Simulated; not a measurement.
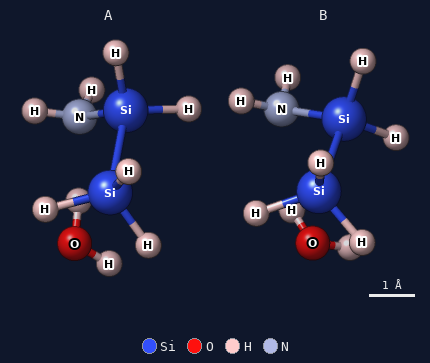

Two geometries of Si2NH9O, drawn at one scale. One is the start of a relaxation, the other its converged end. The picture is a ball-and-stick view, seen from a free direction.

These are results of RKS PBE-D4/def2-mTZVP, not measurements. Settings: no spin polarisation; force threshold 0.03 eV/Å; at most 50 steps.

**Which geometry has the lower energy?**

Structure A is the relaxed one. The run was meant to prepare an end point of a later path (reaction) calculation, from a guessed geometry; whether the relaxed structure still is that end point isn't judged here. Over 16 accepted moves (17 points after the start) the energy falls by 9.36 kJ/mol. Largest force component: 0.45 eV/Å at the start, 0.021 eV/Å at the end. The line search rejected the trial step at point 2 of the run, counted from 0. An H atom moves most after the best rigid fit: 0.83 Å. By element the largest moves are H 0.83 Å, O 0.52 Å, N 0.38 Å, Si 0.26 Å. Among the contacts that change: N–Si 1.802 → 1.779 Å, H–O 0.976 → 0.995 Å, Si–Si 2.351 → 2.356 Å. Bond angles that change, for instance: Si–Si–H 109.1° → 105.9°. Among other motions, groups turn about Si–Si by about 35°.

Limits of the set-up: the start holds two separate molecules, 2.3 Å apart at their closest, whose relative position is a soft coordinate.

The PBE-D4/def2-mTZVP relaxation behind this (13 atoms in its input) took 39 s of wall time on 4 threads of Arm Neoverse N1, with a peak memory of 0.16 GiB. Command: `dft run input.yaml --threads 4 --pin off --max-ram 5120MiB --backend cpu --events-out ev --progress --plain --runs-dir out`. The host was shared with other jobs. The program was a development build.
